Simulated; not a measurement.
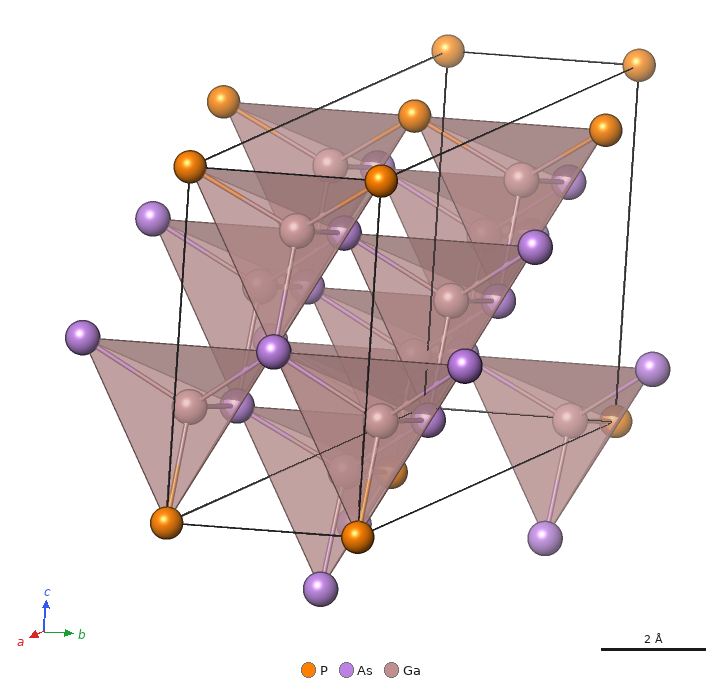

Structure drawing (polyhedral), viewed slightly off an axis. The parallelepiped is the conventional unit cell. Some neighbours outside the box are added.

Ga$_{4}$As$_{3}$P, space group Cm (No. 8), a = 13.159 Å, b = 3.970 Å, c = 6.871 Å, α = 90.00°, β = 100.06°, γ = 90.00°. It derives from a structure type filled with these elements by a generator (whether the compound takes this form wasn't checked). Earlier steps of the study may have refined or changed the cell and positions. It was run through an electronic-structure code as a DFT input.

This one geometry was computed with an electronic-structure code (DFT, plane waves, PAW) at five levels of theory: HSE06, PBE, PBE with spin-orbit coupling, r2SCAN and PBE0. It was relaxed beforehand with r2SCAN.

Which level gives the highest pressure at this volume, and what does that say about its equilibrium volume?

Answer. Highest: PBE (2.7 GPa) and PBE with spin-orbit coupling (2.7 GPa), which points to the largest equilibrium volume. Lowest, with the smallest volume: r2SCAN (0.0 GPa) and PBE0 (0.4 GPa). Levels within 0.5 GPa of each other can't be told apart.

How does the band gap change with the level of theory?

Answer. PBE with spin-orbit coupling: a gap of 0.66 eV, direct; PBE: a gap of 0.75 eV, direct; r2SCAN: a gap of 1.25 eV, direct; HSE06: a gap of 1.67 eV, direct; PBE0: a gap of 2.30 eV, direct.

Collect the results in a table.

Answer.
| level | cutoff (eV) | k-mesh of the run's cell | gap (eV) | pressure (GPa) |
| --- | --- | --- | --- | --- |
| HSE06 | 420 | 4×4×2 | 1.67 | 0.6 |
| PBE | 420 | 6×6×4 | 0.75 | 2.7 |
| PBE with spin-orbit coupling | 420 | 6×6×4 | 0.66 | 2.7 |
| r2SCAN | 500 | 6×6×4 | 1.25 | 0.0 |
| PBE0 | 420 | 4×4×2 | 2.30 | 0.4 |

Gaps are taken on the k-mesh, the band path or extra points of each run.

Time and hardware: 5 timed runs behind this (inputs of 8 atoms) needed 22 s to 2.8 min of wall time each (median 2.1 min), on 4 threads of Arm Neoverse V2. Among them: PBE band structure, 22 s; r2SCAN single point, 28 s; PBE0 single point, 2.8 min; HSE06 single point, 2.8 min. Launch command: `dft run input.yaml --threads 4 --pin off --max-ram 6451MiB --backend cpu --events-out ev --progress --plain --runs-dir out`. The times give a sense of scale, and aren't a controlled comparison. The hosts were shared, so the times are rough. The program was a development build.
